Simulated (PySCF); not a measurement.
```xyz
13
charge 0, multiplicity 1
N     2.3917    0.2830    0.4134
C     1.4407   -0.3672   -0.1633
C     0.1551    0.2579   -0.4513
C    -0.7441    0.6673    0.7591
C    -1.6704   -0.4447    0.3717
O    -0.8743   -0.7141   -0.7790
H     3.3075   -0.1421    0.4191
H     1.5348   -1.3889   -0.5698
H     0.3763    0.9210   -1.2589
H    -1.3197    1.5415    0.5386
H    -0.1766    0.8398    1.7775
H    -1.7023   -1.3228    0.9020
H    -2.6937   -0.2588   -0.0074
```

Geometry: a distorted geometry made from a computed GFN2-xTB structure, not a minimum.

Describe the molecule in this file.

It has 13 atoms: 4 carbon, 7 hydrogen, 1 nitrogen and 1 oxygen (C4H7NO). SMILES: `[H]/N=C/[C@@H]1CCO1`. Independent rings (smallest set): 1 of 4 members. Among its groups: ether, imine. Coordination, clear cases only: 1 N bent; 1 C trigonal planar; 1 O bent.

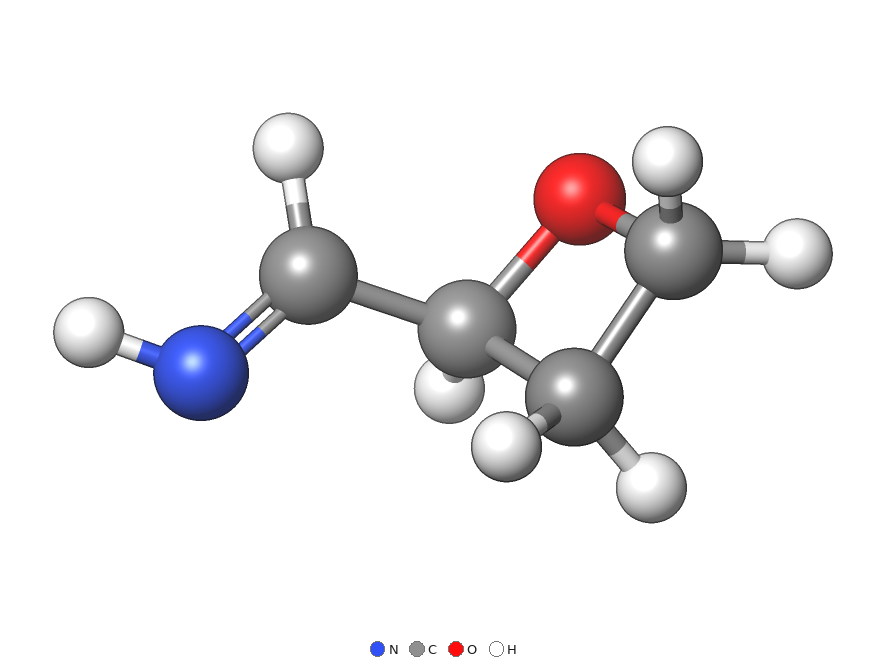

Timing: the TDDFT CAM-B3LYP/def2-SVPD run behind this (13 atoms in its input) took 21 s of wall time on one thread of Arm Neoverse V1, with a peak memory of 0.79 GiB. The host was shared with other jobs.
